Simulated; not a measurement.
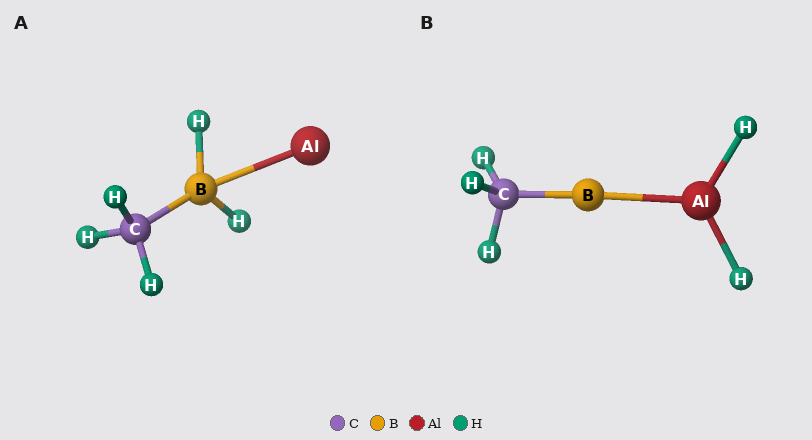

2 stationary structures of one formula. The species is neutral and a spin doublet. Geometries: PBE0-D4/def2-TZVP. Electronic energies: UHF-CCSD(T) (frozen core)/def2-TZVPP, without zero-point energy. No frequency run is at hand to confirm each as a minimum. Each is one conformer, not always the lowest.

Which structure is the most stable?

A is lowest (Cs); B lies 112.6 kJ/mol above it (Cs).

Give E(B) − E(A) in kJ/mol at these levels too: PBE-D4/def2-TZVPP; PBE0-D4/def2-TZVPP; ωB97M-V/def2-TZVPP; UHF-CCSD(T) (frozen core)/def2-TZVPP; B3LYP-D4/def2-TZVPP; r2SCAN-D4/def2-TZVPP; PBE0-D4/def2-TZVP.

```tsv
level	E(B) − E(A) (kJ/mol)
PBE-D4/def2-TZVPP	+131.5
PBE0-D4/def2-TZVPP	+123.7
ωB97M-V/def2-TZVPP	+114.9
UHF-CCSD(T) (frozen core)/def2-TZVPP	+112.6
B3LYP-D4/def2-TZVPP	+112.8
r2SCAN-D4/def2-TZVPP	+113.0
PBE0-D4/def2-TZVP	+123.4
```

Cost: 14 timed runs behind this (inputs of 8 atoms) took 1.4 to 74 s of wall time each (median 4.6 s), on 2 threads of AMD EPYC 9R45 or Arm Neoverse V1. The hosts were shared with other jobs. The program was a development build.
